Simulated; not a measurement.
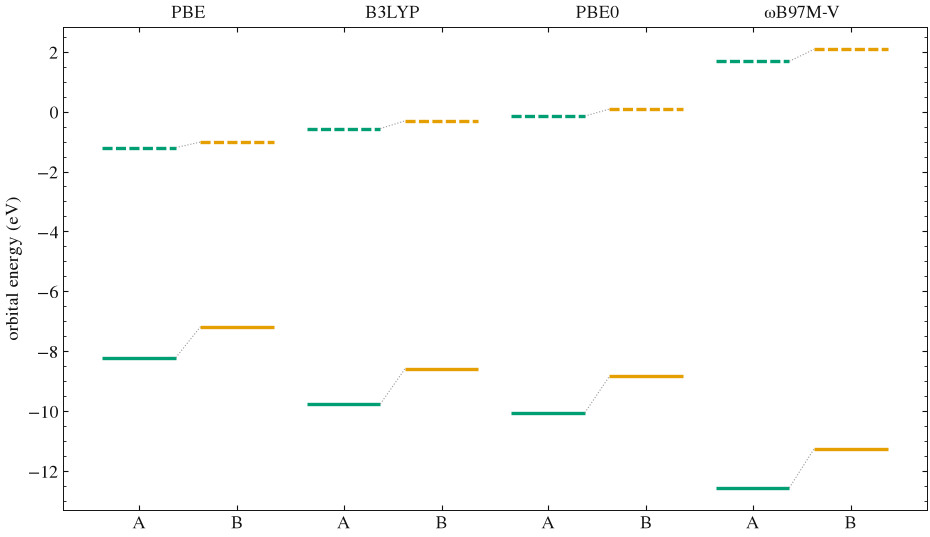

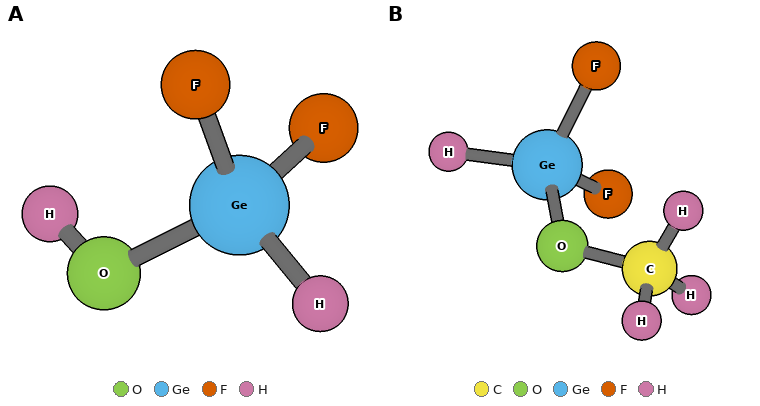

One change: A, GeH₂OF₂ (SMILES [OH][GeH]([F])[F]), becomes B, CH₄F₂GeO (SMILES C[O][GeH]([F])[F]). H on O is replaced by CH₃. HOMO (solid) and LUMO (dashed) computed in def2-TZVPP at PBE0-D4/def2-TZVP geometries, both minima by their frequencies, gas phase. Empty levels above zero depend strongly on the basis.

What does the change do to HOMO and LUMO?

PBE: the HOMO rises by 1.03 eV, the LUMO rises by 0.18 eV, and the separation goes from 7.02 to 6.17 eV. B3LYP: the HOMO rises by 1.17 eV, the LUMO rises by 0.26 eV, and the separation goes from 9.20 to 8.28 eV. PBE0: the HOMO rises by 1.22 eV, the LUMO rises by 0.23 eV, and the separation goes from 9.91 to 8.93 eV. ωB97M-V: the HOMO rises by 1.29 eV, the LUMO rises by 0.40 eV, and the separation goes from 14.25 to 13.35 eV.

Do the functionals agree on the effect?

They agree on the direction for both levels; the HOMO shift lies between 1.03 and 1.29 eV and the LUMO shift between 0.18 and 0.40 eV, while the separations themselves differ by up to 7.2 eV between functionals.

Known limits of this run: one conformer of each flexible molecule.
